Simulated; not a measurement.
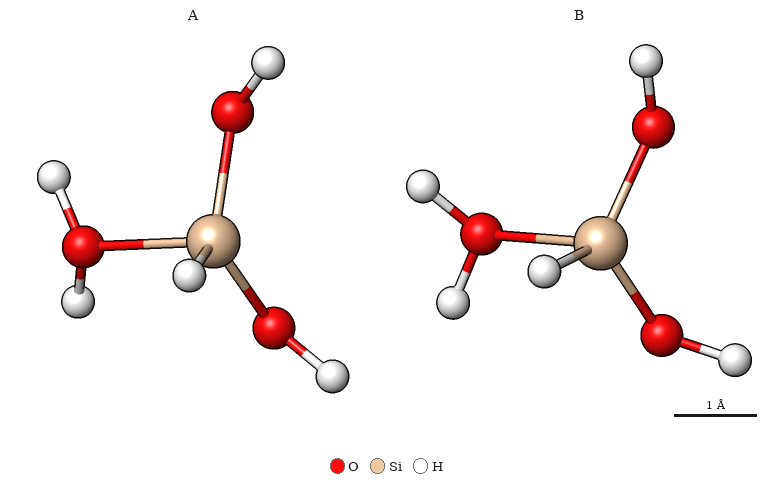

Two geometries of SiH₅O₃ (charge +1), drawn at one scale. One is the start of a relaxation, the other its converged end. Style: ball-and-stick. Shown at a tilt.

Method: RKS PBE-D4/def2-SVP. Settings: no spin polarisation; force threshold 0.015 eV/Å; at most 40 steps.

Q: Which geometry has the lower energy?

A: Structure A is the relaxed one. The run was meant to prepare an end point of a later path (torsion) calculation, from a guessed geometry; whether the relaxed structure still is that end point isn't judged here. The energy falls by 0.252 eV in 27 accepted moves (30 points after the start). The largest force component goes from 0.89 to 0.01 eV/Å. The line search rejected the trial steps at points 19, 22, 27 of the run, counted from 0. The largest move after the best rigid fit is that of an O atom, 0.47 Å. Largest moves by element: O 0.47 Å, H 0.44 Å, Si 0.04 Å. Some distances before and after: H–Si 1.435 → 1.481 Å, O–Si 1.584 → 1.630 Å, H–O 0.955 → 0.975 Å, H–O 0.969 → 0.986 Å. Bond angles that change, for instance: O–Si–H 98.7° → 106.7°, Si–O–H 131.8° → 124.7°, O–Si–O 101.0° → 94.5°. Among other motions, groups turn about O–Si by about 50°, O–Si by about 50°.

The PBE-D4/def2-SVP relaxation behind this (9 atoms in its input) took 69 s on one thread of Arm Neoverse V1, with a peak memory of 0.11 GiB. The command was `dft run input.yaml --threads 1 --pin off --max-ram 2048MiB --backend cpu --events-out ev --progress --plain --runs-dir out`. The host was shared with other jobs. The program was a development build.
